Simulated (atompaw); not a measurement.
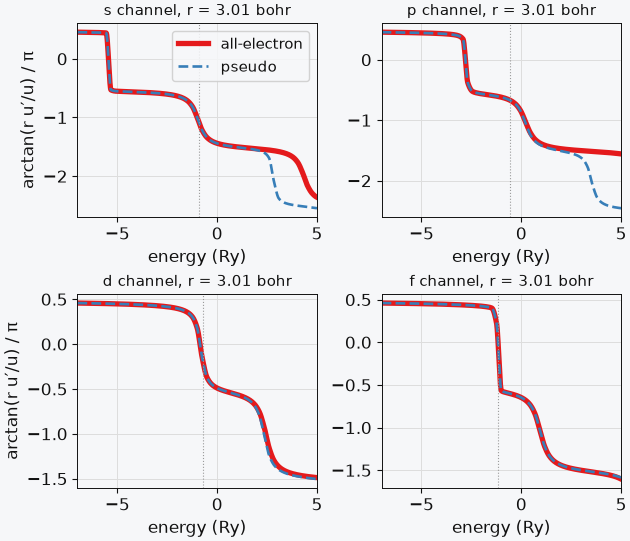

Unwrapped phase arctan(r u′/u) in units of π against energy, all-electron (solid) and pseudo (dashed); the pseudo phase is matched to the all-electron one at the reference energy. Here u = r R(r). A near-vertical step is a level narrower than the spacing of the points behind the curves. The dotted line marks the reference energy of the channel.

Md (Z = 101), PAW, made with atompaw 4.2.0.5 (PBEsol, scalar-relativistic). Core [Xe] 4f14 5d10, reference 5f13 6s2 6p6 6d0 7s0.5 7p0 (charge +1.5). Waves: 6s (bound): rc 1.75 bohr; 7s (bound): rc 3.00 bohr; 6p (bound): rc 2.65 bohr; 7p (bound, empty): rc 3.00 bohr; 6d (bound, empty): rc 3.00 bohr; 6d channel at -0.3 Ry: rc 3.00 bohr; 5f (bound): rc 1.05 bohr; 5f channel at -0.8 Ry: rc 1.05 bohr. Local part: troulliermartins scheme with l = 4 at 0 Ry, radius 2.70 bohr. Core correction: smooth core density matched at 2.80 bohr. Augmentation charge: gaussian compensation charge, radius 2.45 bohr; PAW radius 3.00 bohr; waves and projectors: custom rrkj vanderbiltortho.

Q: What does the plot say about ghosts?

A: Going away from the reference energies, the phases part by more than π/2 in: s at about 2.8 Ry (above its reference energy, pseudo phase lower); p at about 3.5 Ry (above its reference energy, pseudo phase lower). Such a step is either a state that only one of the two atoms has or an ordinary level shifted in energy. The separate test gives: no ghost state below the valence levels in the s, p, d, f channels.

Q: Counted from its reference energy, which channel leaves the all-electron phase first?

A: The p channel: its phase error passes 0.05 rad 0.7 Ry above its reference energy, against 2.6 Ry for d.

Q: How far from the reference energy is each channel transferable, at a tolerance of 0.05 rad?

A: s: up to about 1.8 Ry; p: up to about 0.1 Ry; d: up to about 1.9 Ry; f: up to about 5.0 Ry.

Time and hardware: the atompaw run behind this took 15 s of wall time on one thread (processor not recorded).
